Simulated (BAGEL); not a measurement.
# quartet CCl2F: levels of theory compared

Wanted: a comparison of 3 runs (UHF/3-21G, UHF/6-31G*, UHF/def2-SVPD) of quartet CCl2F. 

The calculation is run with BAGEL 1.2.2.

13 further runs of the same task are left out: 13 set aside as unsound or not needed.

## 1. Starting point

CCl2F has 4 atoms, charge 0, and is taken as a quartet. As SMILES of the parent species, `F[C](Cl)Cl`. The shape is that of a PBE0-D4/def2-TZVP optimisation. That shape belongs to the parent species and isn't relaxed for this state.

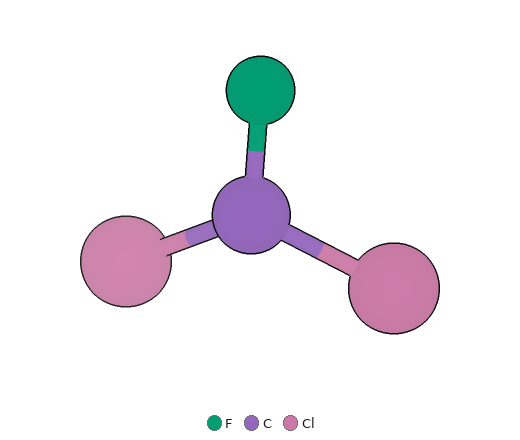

Viewed from a chosen angle; fluorine teal, carbon purple, chlorine pink.

## 2. The energy at UHF/3-21G (density fitting with qzvpp-jkfit) (run 1)

File input.json:

```json
{ "bagel" : [

{
  "title" : "molecule",
  "basis" : "3-21g",
  "df_basis" : "qzvpp-jkfit",
  "angstrom" : true,
  "geometry" : [
    { "atom" : "F", "xyz" : [    1.205900,   -0.078500,    0.647400 ] },
    { "atom" : "C", "xyz" : [   -0.037200,    0.107600,    0.242900 ] },
    { "atom" : "Cl", "xyz" : [   -0.933800,   -1.339900,    0.108000 ] },
    { "atom" : "Cl", "xyz" : [   -0.179400,    1.250500,   -1.018500 ] }
  ]
},
{
  "title" : "uhf",
  "nopen" : 3
},
{
  "title" : "print",
  "file" : "orbitals.molden",
  "orbitals" : true
}

]}
```

Launch:

```sh
$ BAGEL_NUM_THREADS=1 BAGEL input.json > input.out
```

What it wrote:

```text
* using 1 threads per process

  ===============================================================
  ===============================================================

  *** Geometry ***

  { "atom" : "F", "xyz" : [      2.278821,     -0.148344,      1.223409 ] },
  { "atom" : "C", "xyz" : [     -0.070298,      0.203335,      0.459014 ] },
  { "atom" : "Cl", "xyz" : [     -1.764626,     -2.532044,      0.204090 ] },
  { "atom" : "Cl", "xyz" : [     -0.339017,      2.363103,     -1.924686 ] },

  Number of auxiliary basis functions:      408

  Since a DF basis is specified, we compute 2- and 3-index integrals:
    o Being stored without compression. Storage requirement is 0.006 GB

  Number of basis functions:       44
  Number of electrons      :       49

    * METHOD: MOLECULE                             0.12

  *** Open-shell HF ***

  === Nuclear Repulsion ===
   200.8572175842

      * DIIS with orbital gradients will be used.

  === UHF iteration (3-21g) ===
      0      -1050.67578109          0.03702403           0.08
      1      -1050.74004378          0.02424322           0.07
      2      -1050.75787073          0.01415749           0.07
[... 50 lines of this table left out ...]
     53      -1050.76731308          0.00000001           0.05
    * SCF iteration converged.

    * S^2 (UHF) is 3.7671

    * Permanent dipole moment:
           (    0.243125,    -0.085642,    -0.036176) a.u.

    * METHOD: UHF                                  3.41

    * METHOD: PRINT                                0.01

  ===============================================================
```

It took 4.5 s on 1 thread of AMD EPYC 7R13 (Zen 3), shared host; peak memory 0.076 GiB.

## 3. The energy at UHF/6-31G(d) (density fitting with qzvpp-jkfit, spherical functions) (run 2)

Changes to input.json since step 2:

```diff
@@ -4,3 +4,3 @@
   "title" : "molecule",
-  "basis" : "3-21g",
+  "basis" : "6-31gs.json",
   "df_basis" : "qzvpp-jkfit",
@@ -14,11 +14,4 @@
 },
-{
-  "title" : "uhf",
-  "nopen" : 3
-},
-{
-  "title" : "print",
-  "file" : "orbitals.molden",
-  "orbitals" : true
-}
+{ "title" : "uhf", "nopen" : 3 },
+{ "title" : "print", "file" : "orbitals.molden", "orbitals" : true }
```

The basis set 6-31G* is read from a file made from the Basis Set Exchange's data (not shown).

Launch:

```sh
$ BAGEL_NUM_THREADS=1 BAGEL input.json > input.out
```

What it wrote:

```text
* using 1 threads per process

  ===============================================================
  ===============================================================

  *** Geometry ***

  { "atom" : "F", "xyz" : [      2.278821,     -0.148344,      1.223409 ] },
  { "atom" : "C", "xyz" : [     -0.070298,      0.203335,      0.459014 ] },
  { "atom" : "Cl", "xyz" : [     -1.764626,     -2.532044,      0.204090 ] },
  { "atom" : "Cl", "xyz" : [     -0.339017,      2.363103,     -1.924686 ] },

  Number of auxiliary basis functions:      408

  Since a DF basis is specified, we compute 2- and 3-index integrals:
    o Being stored without compression. Storage requirement is 0.013 GB

  Number of basis functions:       64
  Number of electrons      :       49

    * METHOD: MOLECULE                             0.21

  *** Open-shell HF ***

  === Nuclear Repulsion ===
   200.8572175842

      * DIIS with orbital gradients will be used.

  === UHF iteration (6-31gs.json) ===
      0      -1055.78955678          0.03082379           0.12
      1      -1055.86716798          0.02198543           0.12
      2      -1055.89363352          0.01390646           0.12
[... 88 lines of this table left out ...]
     91      -1055.91136644          0.00000001           0.10
    * SCF iteration converged.

    * S^2 (UHF) is 3.7783

    * Permanent dipole moment:
           (    0.190005,    -0.069167,    -0.033300) a.u.

    * METHOD: UHF                                  8.34

    * METHOD: PRINT                                0.02

  ===============================================================
```

It took 10 s on 1 thread of AMD EPYC 7R13 (Zen 3), shared host; peak memory 0.08 GiB.

## 4. A single-point energy at UHF/def2-SVPD (density fitting with qzvpp-jkfit) (run 3)

File input.json:

```json
{ "bagel" : [

{
  "title" : "molecule",
  "basis" : "def2-svpd.json",
  "df_basis" : "qzvpp-jkfit",
  "angstrom" : true,
  "geometry" : [
    { "atom" : "F", "xyz" : [       1.205900,      -0.078500,       0.647400 ] },
    { "atom" : "C", "xyz" : [      -0.037200,       0.107600,       0.242900 ] },
    { "atom" : "Cl", "xyz" : [      -0.933800,      -1.339900,       0.108000 ] },
    { "atom" : "Cl", "xyz" : [      -0.179400,       1.250500,      -1.018500 ] }
  ]
},

{
  "title" : "uhf",
  "nopen" : 3
},

{
  "title" : "print",
  "file" : "orbitals.molden",
  "orbitals" : true
}

]}
```

The basis set def2-SVPD is read from a file made from the Basis Set Exchange's data (not shown).

Launch:

```sh
$ BAGEL_NUM_THREADS=1 BAGEL input.json > input.out
```

What it wrote:

```text
* using 1 threads per process

  ===============================================================
  ===============================================================

  *** Geometry ***

  { "atom" : "F", "xyz" : [      2.278821,     -0.148344,      1.223409 ] },
  { "atom" : "C", "xyz" : [     -0.070298,      0.203335,      0.459014 ] },
  { "atom" : "Cl", "xyz" : [     -1.764626,     -2.532044,      0.204090 ] },
  { "atom" : "Cl", "xyz" : [     -0.339017,      2.363103,     -1.924686 ] },

  Number of auxiliary basis functions:      408

  Since a DF basis is specified, we compute 2- and 3-index integrals:
    o Being stored without compression. Storage requirement is 0.031 GB

  Number of basis functions:       97
  Number of electrons      :       49

    * METHOD: MOLECULE                             0.18

  *** Open-shell HF ***

  === Nuclear Repulsion ===
   200.8572175842

      * DIIS with orbital gradients will be used.

  === UHF iteration (def2-svpd.json) ===
      0      -1055.36195707          0.03150914           0.21
      1      -1055.47784280          0.02692438           0.22
      2      -1055.53123242          0.01646268           0.18
[... 47 lines of this table left out ...]
     50      -1055.57279344          0.00000001           0.15
    * SCF iteration converged.

    * S^2 (UHF) is 3.7872

    * Permanent dipole moment:
           (    0.165890,    -0.072392,    -0.056735) a.u.

    * METHOD: UHF                                  8.69

    * METHOD: PRINT                                0.03

  ===============================================================
```

Run time: 11 s. Hardware: 1 thread of AMD EPYC 7R13 (Zen 3), shared host; peak memory 0.11 GiB.

## 5. The series

```
run                                                               level   energy (Eh)  dipole moment (D)   ⟨S²⟩  wall time
  1                        UHF/3-21G (density fitting with qzvpp-jkfit)  -1050.767313               0.66  3.767      4.5 s
  2  UHF/6-31G* (density fitting with qzvpp-jkfit, spherical functions)  -1055.911366               0.52  3.778       10 s
  3                    UHF/def2-SVPD (density fitting with qzvpp-jkfit)  -1055.572793               0.48  3.787       11 s
```

## 6. Outcome

```
            quantity           value
 run 3: total energy  -1055.57279 Eh
run 3: dipole moment          0.48 D
         run 3: ⟨S²⟩           3.787
```

In words: The dipole moment (its size) runs from 0.48 D (UHF/def2-SVPD) to 0.66 D (UHF/3-21G). All runs together took 26 s, the longest 11 s.
